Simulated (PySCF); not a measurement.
# NiH12O6 (+2): ligand-field states

What do calculations give for the ligand-field states of NiH12O6 (+2)?

Programs: PySCF 2.14.0, with routines of our own; each step states its level. All values are computed. Atoms count from 0.

## 1. The starting structure

19 atoms, charge 2, states of the metal's open shell are computed; geometry from: model geometry, bond lengths from ionic radii.

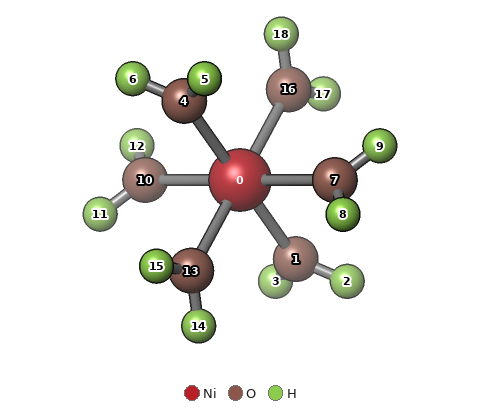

The starting geometry (nickel red, oxygen brown, hydrogen green); sticks join atoms by distance alone.

## 2. Ligand-field states: state-averaged CASSCF

The job: settings as JSON, then the geometry in Å.

```
{"job": {"kind": "lf", "basis": {"metal": "x2c-TZVPall", "ligand": "x2c-SVPall"}, "nevpt": true}, "charge": 2, "metal": "Ni", "open_shell": "d8"}
Ni     0.000000     0.000000     0.000000
O      0.000000     0.000000     2.050000
H      0.775000     0.000000     2.625000
H     -0.775000     0.000000     2.625000
O      0.000000     0.000000    -2.050000
H      0.775000     0.000000    -2.625000
H     -0.775000     0.000000    -2.625000
O      2.050000     0.000000     0.000000
H      2.625000     0.775000     0.000000
H      2.625000    -0.775000     0.000000
O     -2.050000     0.000000     0.000000
H     -2.625000     0.775000     0.000000
H     -2.625000    -0.775000     0.000000
O      0.000000     2.050000     0.000000
H      0.000000     2.625000     0.775000
H      0.000000     2.625000    -0.775000
O     -0.000000    -2.050000     0.000000
H     -0.000000    -2.625000     0.775000
H     -0.000000    -2.625000    -0.775000
```

Method: state-averaged CASSCF of the metal d shell, SC-NEVPT2 on the averaged canonical orbitals, state-interaction spin-orbit coupling.

Command:

```bash
$ OMP_NUM_THREADS=1 python lf_run.py task.json out
```

This one command runs all jobs of the session in turn.

Log:

```text
basis functions 192, electrons 86, active (8e, 5o)
stage 1: DIIS on the effective Fock matrix, level shift 0.30
cycle   1  E = -1974.0035893744  dE = -1.974e+03  max|g| = 6.859e-01
cycle   2  E = -1974.2409056004  dE = -2.373e-01  max|g| = 7.052e-01
cycle   3  E = -1974.4105299087  dE = -1.696e-01  max|g| = 9.555e-01
cycle   4  E = -1974.7302250437  dE = -3.197e-01  max|g| = 2.000e-01
cycle   5  E = -1974.7674934084  dE = -3.727e-02  max|g| = 3.761e-02
cycle   6  E = -1974.7364442617  dE =  3.105e-02  max|g| = 9.915e-02
cycle   7  E = -1974.7277173626  dE =  8.727e-03  max|g| = 1.063e-01
cycle   8  E = -1974.7358169354  dE = -8.100e-03  max|g| = 9.839e-02
cycle   9  E = -1974.7422800408  dE = -6.463e-03  max|g| = 9.117e-02
cycle  10  E = -1974.7497585341  dE = -7.478e-03  max|g| = 7.770e-02
cycle  11  E = -1974.7506625992  dE = -9.041e-04  max|g| = 8.021e-02
cycle  12  E = -1974.7483654975  dE =  2.297e-03  max|g| = 8.818e-02
cycle  13  E = -1974.7427068749  dE =  5.659e-03  max|g| = 1.001e-01
cycle  14  E = -1974.7385574311  dE =  4.149e-03  max|g| = 1.082e-01
cycle  15  E = -1974.7276216012  dE =  1.094e-02  max|g| = 1.245e-01
stage 2: quasi-Newton rotations from the point of smallest gradient
cycle  17  E = -1974.7746462109  dE = -7.153e-03  max|g| = 3.664e-02
cycle  18  E = -1974.7749509970  dE = -3.048e-04  max|g| = 2.103e-02
cycle  19  E = -1974.7751158212  dE = -1.648e-04  max|g| = 7.987e-04
cycle  20  E = -1974.7751173879  dE = -1.567e-06  max|g| = 4.591e-04
cycle  21  E = -1974.7751176811  dE = -2.932e-07  max|g| = 4.351e-05
cycle  22  E = -1974.7751176877  dE = -6.603e-09  max|g| = 9.451e-06
converged average energy = -1974.7751176877

 mult deg   label        CASSCF/cm-1   NEVPT2/cm-1
   3   1   3Ag                 0.0           0.0
   3   3   3Tg              6777.1        8554.9
   3   3   3Tg             11760.1       14564.2
   1   2   1Eg             18714.2       16753.4
   1   3   1Tg             24555.7       24402.3
   3   3   3Tg             27846.7       27419.5
   1   1   1Ag             29474.7       27966.5
   1   3   1Tg             31665.0       31210.2
   1   2   1Eg             35727.2       36686.6
   1   3   1Tg             36458.2       37395.3
   1   1   1Ag             70538.3       64586.1

spin-orbit levels / cm-1
      0.00  x3  3Ag 0.99
   8279.89  x2  3Tg 0.97
   8430.31  x3  3Tg 0.99
   8831.73  x3  3Tg 0.98
   8988.58  x1  3Tg 1.00
  13711.03  x1  3Tg 1.00
  14265.50  x3  3Tg 0.99
  14933.87  x2  3Tg 0.83 1Eg 0.15
  15178.39  x3  3Tg 0.99
  17217.10  x2  1Eg 0.84 3Tg 0.14
  24238.88  x3  1Tg 0.90 3Tg 0.10
  27275.84  x2  3Tg 0.99
  27552.64  x3  3Tg 0.90 1Tg 0.10
  27835.80  x3  3Tg 1.00
  27941.31  x1  3Tg 0.55 1Ag 0.44
  28246.18  x1  1Ag 0.55 3Tg 0.44
  31346.02  x3  1Tg 1.00
  36834.54  x2  1Eg 1.00
  37530.87  x3  1Tg 1.00
  64766.61  x1  1Ag 1.00
```

It took 15 s on 1 thread of Arm Neoverse V2, shared host; peak memory 0.48 GiB.

From this job:

```tsv
quantity	value
spin-orbit constant ζ	652 cm⁻¹
```

Powder susceptibility:

```tsv
T (K)	χT (cm³ K/mol)	μ(eff)
2	1.290	3.21
5	1.290	3.21
10	1.292	3.21
20	1.294	3.22
30	1.296	3.22
50	1.300	3.23
75	1.306	3.23
100	1.311	3.24
150	1.322	3.25
200	1.333	3.27
250	1.343	3.28
300	1.354	3.29
```

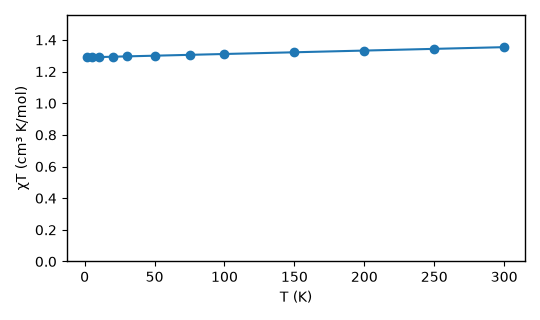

χT against temperature.

## 3. Ligand-field states: state-averaged CASSCF (axial bond length × 0.9)

The job: settings as JSON, then the geometry in Å.

```
{"job": {"kind": "lf", "basis": {"metal": "x2c-TZVPall", "ligand": "x2c-SVPall"}, "nevpt": true, "reuse": true}, "charge": 2, "metal": "Ni", "open_shell": "d8"}
Ni     0.000000     0.000000     0.000000
O      0.000000     0.000000     1.845000
H      0.775000     0.000000     2.420000
H     -0.775000     0.000000     2.420000
O      0.000000     0.000000    -1.845000
H      0.775000     0.000000    -2.420000
H     -0.775000     0.000000    -2.420000
O      2.050000     0.000000     0.000000
H      2.625000     0.775000     0.000000
H      2.625000    -0.775000     0.000000
O     -2.050000     0.000000     0.000000
H     -2.625000     0.775000     0.000000
H     -2.625000    -0.775000     0.000000
O      0.000000     2.050000     0.000000
H      0.000000     2.625000     0.775000
H      0.000000     2.625000    -0.775000
O     -0.000000    -2.050000     0.000000
H     -0.000000    -2.625000     0.775000
H     -0.000000    -2.625000    -0.775000
```

With the program's defaults for keys left out, this is: state-averaged CASSCF of the metal d shell, SC-NEVPT2 on the averaged canonical orbitals, state-interaction spin-orbit coupling.

Log:

```text
basis functions 192, electrons 86, active (8e, 5o)
start from the orbitals of the previous structure
stage 1: DIIS on the effective Fock matrix, level shift 0.30
cycle   1  E = -1972.3707370964  dE = -1.972e+03  max|g| = 2.750e+00
cycle   2  E = -1974.6360677368  dE = -2.265e+00  max|g| = 3.341e-01
cycle   3  E = -1974.7221580420  dE = -8.609e-02  max|g| = 1.133e-01
cycle   4  E = -1974.7183166017  dE =  3.841e-03  max|g| = 8.702e-02
cycle   5  E = -1974.7326843989  dE = -1.437e-02  max|g| = 3.504e-02
cycle   6  E = -1974.7337723574  dE = -1.088e-03  max|g| = 3.346e-02
cycle   7  E = -1974.7347112773  dE = -9.389e-04  max|g| = 2.837e-02
cycle   8  E = -1974.7354338702  dE = -7.226e-04  max|g| = 3.114e-02
cycle   9  E = -1974.7361768738  dE = -7.430e-04  max|g| = 2.716e-02
cycle  10  E = -1974.7362814496  dE = -1.046e-04  max|g| = 2.167e-02
cycle  11  E = -1974.7363862175  dE = -1.048e-04  max|g| = 1.931e-02
cycle  12  E = -1974.7364097061  dE = -2.349e-05  max|g| = 1.974e-02
cycle  13  E = -1974.7364195124  dE = -9.806e-06  max|g| = 2.022e-02
cycle  14  E = -1974.7364506274  dE = -3.111e-05  max|g| = 2.102e-02
cycle  15  E = -1974.7364928534  dE = -4.223e-05  max|g| = 2.206e-02
cycle  16  E = -1974.7366515447  dE = -1.587e-04  max|g| = 1.851e-02
cycle  17  E = -1974.7367492387  dE = -9.769e-05  max|g| = 1.716e-02
cycle  18  E = -1974.7369891006  dE = -2.399e-04  max|g| = 1.574e-02
cycle  19  E = -1974.7370777119  dE = -8.861e-05  max|g| = 1.581e-02
cycle  20  E = -1974.7370391028  dE =  3.861e-05  max|g| = 1.790e-02
cycle  21  E = -1974.7369493932  dE =  8.971e-05  max|g| = 2.086e-02
cycle  22  E = -1974.7368851641  dE =  6.423e-05  max|g| = 2.304e-02
cycle  23  E = -1974.7366259078  dE =  2.593e-04  max|g| = 2.791e-02
cycle  24  E = -1974.7362699501  dE =  3.560e-04  max|g| = 3.352e-02
cycle  25  E = -1974.7358610306  dE =  4.089e-04  max|g| = 3.846e-02
cycle  26  E = -1974.7352344383  dE =  6.266e-04  max|g| = 4.517e-02
stage 2: quasi-Newton rotations from the point of smallest gradient
cycle  28  E = -1974.7374483479  dE = -4.592e-04  max|g| = 3.565e-03
cycle  29  E = -1974.7374542263  dE = -5.878e-06  max|g| = 3.283e-03
cycle  30  E = -1974.7374578828  dE = -3.656e-06  max|g| = 2.274e-04
cycle  31  E = -1974.7374579114  dE = -2.862e-08  max|g| = 4.950e-05
cycle  32  E = -1974.7374579149  dE = -3.492e-09  max|g| = 2.140e-05
cycle  33  E = -1974.7374579152  dE = -3.097e-10  max|g| = 2.955e-06
converged average energy = -1974.7374579152

 mult deg   label        CASSCF/cm-1   NEVPT2/cm-1
   3   1   3Ag                 0.0           0.0
   3   1   3B1g             6755.0        8550.1
   3   1   3B3g             8608.8       10503.3
   3   1   3B2g             9557.5       11811.4
   1   1   1Ag             17620.0       15104.7
   1   1   1Ag             18678.2       16614.4
   3   1   3B3g            14541.3       17472.0
   3   1   3B2g            14528.6       17740.8
   3   1   3B1g            15385.9       18929.3
   1   1   1B1g            24771.4       24539.9
   1   1   1B3g            26305.4       26135.8
   1   1   1B2g            27000.9       27208.8
   3   1   3B2g            29715.0       29855.0
   3   1   3B3g            29519.0       29894.1
   1   1   1Ag             31116.0       30031.8
   1   1   1B3g            31888.4       31609.6
   3   1   3B1g            31797.5       32006.2
   1   1   1B2g            33059.6       33125.3
   1   1   1B1g            36030.4       36433.7
   1   1   1Ag             38322.1       39698.1
   1   1   1B1g            39003.6       40495.9
   1   1   1B2g            39656.4       41123.6
   1   1   1Ag             39786.5       41632.1
   1   1   1B3g            40447.7       42242.5
   1   1   1Ag             72952.7       67606.3

spin-orbit levels / cm-1
      0.00  x1  3Ag 0.99
      3.69  x1  3Ag 0.99
     11.03  x1  3Ag 0.99
   8460.05  x1  3B1g 0.95
   8596.91  x1  3B1g 0.97
   8611.70  x1  3B1g 0.98
  10483.02  x1  3B3g 0.95
  10583.76  x1  3B3g 0.99
  10612.97  x1  3B3g 0.96
  11750.40  x1  3B2g 0.95
  11887.68  x1  3B2g 0.98
  11890.41  x1  3B2g 0.99
  15205.14  x1  1Ag 0.90 3B3g 0.04
  16355.87  x1  1Ag 0.84 3B3g 0.10 3B2g 0.05
  16957.89  x1  3B3g 0.46 3B2g 0.43 3B1g 0.07
  17012.98  x1  3B3g 0.59 3B2g 0.41
  17540.40  x1  3B3g 0.96 3B1g 0.04
  17805.22  x1  3B2g 0.95 3B1g 0.05
  18421.27  x1  3B2g 0.59 3B3g 0.40
  18846.81  x1  3B2g 0.47 3B3g 0.37 1Ag 0.14
  19115.96  x1  3B1g 0.95 3B3g 0.04
  19128.69  x1  3B1g 0.94 3B2g 0.05
  19285.09  x1  3B1g 0.90 3B2g 0.03
  24525.67  x1  1B1g 0.96
  26097.77  x1  1B3g 0.95 3B2g 0.03
  27091.43  x1  1B2g 0.92 3B3g 0.06
  29718.64  x1  3B2g 0.53 3B3g 0.46
  29857.10  x1  3B2g 0.54 3B3g 0.43 1B1g 0.03
  29968.72  x1  3B2g 0.91 1B3g 0.04 1B3g 0.03
  30071.93  x1  1Ag 0.63 3B2g 0.17 3B3g 0.14
```

Wall time 15 s (1 thread of Arm Neoverse V2, shared host); peak memory 0.49 GiB.

Key values:

```tsv
quantity	value
spin-orbit constant ζ	650 cm⁻¹
```

Powder susceptibility:

```tsv
T (K)	χT (cm³ K/mol)	μ(eff)
2	0.582	2.16
20	1.217	3.12
100	1.255	3.17
300	1.291	3.21
```

## 4. Ligand-field states: state-averaged CASSCF (axial bond length × 0.95)

Settings changed since step 3:

```diff
@@ -2,8 +2,8 @@
 Ni     0.000000     0.000000     0.000000
-O      0.000000     0.000000     1.845000
-H      0.775000     0.000000     2.420000
-H     -0.775000     0.000000     2.420000
-O      0.000000     0.000000    -1.845000
-H      0.775000     0.000000    -2.420000
-H     -0.775000     0.000000    -2.420000
+O      0.000000     0.000000     1.947500
+H      0.775000     0.000000     2.522500
+H     -0.775000     0.000000     2.522500
+O      0.000000     0.000000    -1.947500
+H      0.775000     0.000000    -2.522500
+H     -0.775000     0.000000    -2.522500
 O      2.050000     0.000000     0.000000
```

Level: state-averaged CASSCF of the metal d shell, SC-NEVPT2 on the averaged canonical orbitals, state-interaction spin-orbit coupling.

Log:

```text
basis functions 192, electrons 86, active (8e, 5o)
start from the orbitals of the previous structure
stage 1: DIIS on the effective Fock matrix, level shift 0.30
cycle   1  E = -1973.9458749458  dE = -1.974e+03  max|g| = 2.135e+00
cycle   2  E = -1974.7288277483  dE = -7.830e-01  max|g| = 2.039e-01
cycle   3  E = -1974.7579044232  dE = -2.908e-02  max|g| = 6.882e-02
cycle   4  E = -1974.7604369298  dE = -2.533e-03  max|g| = 3.228e-02
cycle   5  E = -1974.7618472741  dE = -1.410e-03  max|g| = 1.264e-02
cycle   6  E = -1974.7615095330  dE =  3.377e-04  max|g| = 1.456e-02
cycle   7  E = -1974.7617127102  dE = -2.032e-04  max|g| = 1.028e-02
cycle   8  E = -1974.7618850421  dE = -1.723e-04  max|g| = 8.828e-03
cycle   9  E = -1974.7619919773  dE = -1.069e-04  max|g| = 4.652e-03
cycle  10  E = -1974.7620161525  dE = -2.418e-05  max|g| = 4.353e-03
cycle  11  E = -1974.7620276399  dE = -1.149e-05  max|g| = 3.562e-03
cycle  12  E = -1974.7620353886  dE = -7.749e-06  max|g| = 2.736e-03
cycle  13  E = -1974.7620372855  dE = -1.897e-06  max|g| = 2.406e-03
cycle  14  E = -1974.7620362431  dE =  1.042e-06  max|g| = 2.531e-03
cycle  15  E = -1974.7620340120  dE =  2.231e-06  max|g| = 2.837e-03
cycle  16  E = -1974.7620321652  dE =  1.847e-06  max|g| = 3.028e-03
cycle  17  E = -1974.7620304690  dE =  1.696e-06  max|g| = 2.926e-03
cycle  18  E = -1974.7620269049  dE =  3.564e-06  max|g| = 2.768e-03
cycle  19  E = -1974.7620203987  dE =  6.506e-06  max|g| = 3.900e-03
cycle  20  E = -1974.7620125060  dE =  7.893e-06  max|g| = 5.048e-03
cycle  21  E = -1974.7619911509  dE =  2.136e-05  max|g| = 6.610e-03
cycle  22  E = -1974.7619617771  dE =  2.937e-05  max|g| = 8.471e-03
cycle  23  E = -1974.7619101103  dE =  5.167e-05  max|g| = 1.094e-02
cycle  24  E = -1974.7618170147  dE =  9.310e-05  max|g| = 1.436e-02
cycle  25  E = -1974.7616517997  dE =  1.652e-04  max|g| = 1.897e-02
cycle  26  E = -1974.7613819932  dE =  2.698e-04  max|g| = 2.473e-02
stage 2: quasi-Newton rotations from the point of smallest gradient
cycle  28  E = -1974.7620441837  dE = -6.898e-06  max|g| = 5.476e-04
cycle  29  E = -1974.7620442644  dE = -8.071e-08  max|g| = 3.336e-04
cycle  30  E = -1974.7620443031  dE = -3.866e-08  max|g| = 5.304e-05
cycle  31  E = -1974.7620443037  dE = -6.135e-10  max|g| = 6.312e-06
converged average energy = -1974.7620443037

 mult deg   label        CASSCF/cm-1   NEVPT2/cm-1
   3   1   3Ag                 0.0           0.0
   3   1   3B1g             6762.1        8543.3
   3   1   3B3g             7729.0        9642.2
   3   1   3B2g             8130.6       10194.0
   3   1   3B2g            12946.2       15914.2
   3   1   3B3g            13018.6       15914.8
   1   1   1Ag             18543.9       16442.1
   3   1   3B1g            13407.0       16580.4
   1   1   1Ag             18733.9       16728.4
   1   1   1B1g            24693.2       24508.6
   1   1   1B3g            25575.3       25545.6
   1   1   1B2g            25828.6       25936.7
   3   1   3B3g            28514.5       28402.4
   3   1   3B2g            28645.5       28476.2
   1   1   1Ag             30022.8       28612.7
   3   1   3B1g            29644.6       29520.3
   1   1   1B3g            31612.8       31162.1
   1   1   1B2g            32119.1       31821.7
   1   1   1B1g            33668.4       33616.0
   1   1   1Ag             36888.5       38079.8
   1   1   1B1g            37581.5       38795.2
   1   1   1Ag             37528.1       38901.5
   1   1   1B2g            37911.8       39116.6
   1   1   1B3g            38234.4       39570.7
   1   1   1Ag             71609.2       65934.4

spin-orbit levels / cm-1
      0.00  x1  3Ag 0.99
      2.04  x1  3Ag 0.99
      6.26  x1  3Ag 0.99
   8419.47  x1  3B1g 0.92 3B3g 0.04
   8573.42  x1  3B1g 0.94 3B3g 0.05
   8588.31  x1  3B1g 0.96
   9595.51  x1  3B3g 0.86 3B2g 0.09
   9708.51  x1  3B3g 0.97
   9763.65  x1  3B3g 0.94 3B1g 0.05
  10239.37  x1  3B2g 0.86 3B3g 0.08 3B1g 0.04
  10272.11  x1  3B2g 0.97
  10290.85  x1  3B2g 0.96
  15158.45  x1  3B3g 0.45 3B2g 0.43 3B1g 0.09
  15482.47  x1  3B2g 0.50 3B3g 0.49
  15878.43  x1  3B3g 0.82 3B1g 0.17
  15883.89  x1  3B2g 0.83 3B1g 0.17
  15905.71  x1  1Ag 0.42 3B2g 0.27 3B3g 0.25
  16092.89  x1  1Ag 0.55 3B1g 0.39 1Ag 0.03
  16624.95  x1  3B3g 0.50 3B2g 0.49
  16903.03  x1  3B1g 0.82 3B2g 0.17
  16903.81  x1  3B1g 0.82 3B3g 0.17
  17572.00  x1  3B1g 0.49 1Ag 0.35 3B3g 0.06
  17630.68  x1  1Ag 0.53 3B2g 0.22 3B3g 0.22
  24420.94  x1  1B1g 0.93 3B3g 0.03 3B2g 0.03
  25410.52  x1  1B3g 0.91 3B2g 0.05 3B1g 0.03
  25752.28  x1  1B2g 0.89 3B3g 0.07 3B1g 0.04
  28285.85  x1  3B3g 0.58 3B2g 0.41
  28489.34  x1  3B3g 0.56 3B2g 0.38 1B1g 0.06
  28657.70  x1  3B2g 0.36 1Ag 0.25 3B3g 0.22
  28680.47  x1  3B3g 0.90 1B2g 0.08
```

It took 15 s on 1 thread of Arm Neoverse V2, shared host; peak memory 0.49 GiB.

Key values:

```tsv
quantity	value
spin-orbit constant ζ	652 cm⁻¹
```

Powder susceptibility:

```tsv
T (K)	χT (cm³ K/mol)	μ(eff)
2	0.839	2.59
20	1.256	3.17
100	1.280	3.20
300	1.319	3.25
```

## 5. Ligand-field states: state-averaged CASSCF (axial bond length × 1.05)

Settings changed since step 4:

```diff
@@ -2,8 +2,8 @@
 Ni     0.000000     0.000000     0.000000
-O      0.000000     0.000000     1.947500
-H      0.775000     0.000000     2.522500
-H     -0.775000     0.000000     2.522500
-O      0.000000     0.000000    -1.947500
-H      0.775000     0.000000    -2.522500
-H     -0.775000     0.000000    -2.522500
+O      0.000000     0.000000     2.152500
+H      0.775000     0.000000     2.727500
+H     -0.775000     0.000000     2.727500
+O      0.000000     0.000000    -2.152500
+H      0.775000     0.000000    -2.727500
+H     -0.775000     0.000000    -2.727500
 O      2.050000     0.000000     0.000000
```

Method: state-averaged CASSCF of the metal d shell, SC-NEVPT2 on the averaged canonical orbitals, state-interaction spin-orbit coupling.

Log:

```text
basis functions 192, electrons 86, active (8e, 5o)
start from the orbitals of the previous structure
stage 1: DIIS on the effective Fock matrix, level shift 0.30
cycle   1  E = -1973.3613497486  dE = -1.973e+03  max|g| = 2.128e+00
cycle   2  E = -1974.7015474953  dE = -1.340e+00  max|g| = 2.670e-01
cycle   3  E = -1974.7691968433  dE = -6.765e-02  max|g| = 9.712e-02
cycle   4  E = -1974.7726075714  dE = -3.411e-03  max|g| = 6.837e-02
cycle   5  E = -1974.7799133923  dE = -7.306e-03  max|g| = 1.973e-02
cycle   6  E = -1974.7789351265  dE =  9.783e-04  max|g| = 3.494e-02
cycle   7  E = -1974.7789051130  dE =  3.001e-05  max|g| = 3.989e-02
cycle   8  E = -1974.7795017751  dE = -5.967e-04  max|g| = 3.126e-02
cycle   9  E = -1974.7798336306  dE = -3.319e-04  max|g| = 2.934e-02
cycle  10  E = -1974.7801612217  dE = -3.276e-04  max|g| = 2.441e-02
cycle  11  E = -1974.7798523700  dE =  3.089e-04  max|g| = 2.942e-02
cycle  12  E = -1974.7792146814  dE =  6.377e-04  max|g| = 3.740e-02
cycle  13  E = -1974.7772704610  dE =  1.944e-03  max|g| = 5.489e-02
cycle  14  E = -1974.7725969044  dE =  4.674e-03  max|g| = 8.243e-02
cycle  15  E = -1974.7613950511  dE =  1.120e-02  max|g| = 1.246e-01
stage 2: quasi-Newton rotations from the point of smallest gradient
cycle  17  E = -1974.7807524218  dE = -8.390e-04  max|g| = 7.438e-03
cycle  18  E = -1974.7808011303  dE = -4.871e-05  max|g| = 2.754e-03
cycle  19  E = -1974.7808064259  dE = -5.296e-06  max|g| = 1.607e-03
cycle  20  E = -1974.7808077838  dE = -1.358e-06  max|g| = 2.471e-04
cycle  21  E = -1974.7808078549  dE = -7.110e-08  max|g| = 1.150e-04
cycle  22  E = -1974.7808078697  dE = -1.479e-08  max|g| = 1.441e-05
cycle  23  E = -1974.7808078701  dE = -4.150e-10  max|g| = 3.538e-06
converged average energy = -1974.7808078701

 mult deg   label        CASSCF/cm-1   NEVPT2/cm-1
   3   1   3Ag                 0.0           0.0
   3   1   3B2g             5590.4        7062.2
   3   1   3B3g             5875.9        7456.2
   3   1   3B1g             6797.4        8577.4
   3   1   3B1g            10427.9       12889.8
   3   1   3B3g            10753.2       13434.1
   3   1   3B2g            10864.0       13543.0
   1   1   1Ag             18401.6       16359.1
   1   1   1Ag             18662.6       16729.4
   1   1   1B2g            23384.4       22927.2
   1   1   1B3g            23553.4       23190.8
   1   1   1B1g            24399.6       24260.0
   3   1   3B1g            26383.7       25695.3
   3   1   3B2g            27278.5       26652.3
   3   1   3B3g            27421.4       26799.2
   1   1   1Ag             29259.3       27860.8
   1   1   1B1g            29998.3       29194.1
   1   1   1B2g            31448.9       30938.8
   1   1   1B3g            31790.7       31384.4
   1   1   1Ag             34368.3       34961.7
   1   1   1Ag             34838.2       35566.5
   1   1   1B3g            35096.6       35695.1
   1   1   1B2g            35304.9       35991.2
   1   1   1B1g            35607.9       36301.7
   1   1   1Ag             69711.5       63537.0

spin-orbit levels / cm-1
      0.00  x1  3Ag 0.98
      4.97  x1  3Ag 0.99
      7.77  x1  3Ag 0.99
   6865.34  x1  3B2g 0.76 3B3g 0.22
   6994.34  x1  3B2g 0.76 3B3g 0.23
   7153.62  x1  3B2g 0.97
   7534.58  x1  3B3g 0.96
   7543.45  x1  3B3g 0.72 3B2g 0.20 3B1g 0.06
   7718.96  x1  3B3g 0.75 3B2g 0.23
   8601.85  x1  3B1g 0.91 3B3g 0.05
   8667.40  x1  3B1g 0.97
   8670.33  x1  3B1g 0.96
  12353.48  x1  3B1g 0.58 3B3g 0.22 3B2g 0.20
  12767.32  x1  3B1g 0.73 3B3g 0.25
  12787.92  x1  3B1g 0.77 3B2g 0.22
  13295.68  x1  3B3g 0.57 3B2g 0.42
  13744.09  x1  3B3g 0.39 3B1g 0.35 3B2g 0.16
  13916.79  x1  3B3g 0.73 3B1g 0.26
  13958.38  x1  3B2g 0.57 3B3g 0.33 1Ag 0.07
  13999.73  x1  3B2g 0.76 3B1g 0.22
  14034.86  x1  3B2g 0.57 3B3g 0.42
  16729.22  x1  1Ag 0.90 3B1g 0.05
  17067.78  x1  1Ag 0.92 3B3g 0.03 3B2g 0.03
  22814.98  x1  1B2g 0.91 3B1g 0.06 3B3g 0.03
  23041.41  x1  1B3g 0.89 3B1g 0.07 3B2g 0.04
  24038.96  x1  1B1g 0.86 3B2g 0.07 3B3g 0.07
  25735.13  x1  3B1g 0.92 3B2g 0.04 3B3g 0.03
  25970.02  x1  3B1g 0.91 1B2g 0.07
  25991.66  x1  3B1g 0.90 1B3g 0.08
  26590.33  x1  3B2g 0.59 3B3g 0.40
```

Run time: 12 s. Hardware: 1 thread of Arm Neoverse V2, shared host; peak memory 0.48 GiB.

Key values:

```tsv
quantity	value
spin-orbit constant ζ	653 cm⁻¹
```

Powder susceptibility:

```tsv
T (K)	χT (cm³ K/mol)	μ(eff)
2	0.603	2.19
20	1.314	3.24
100	1.348	3.28
300	1.397	3.34
```

(Part 1 of 2 ends here.)
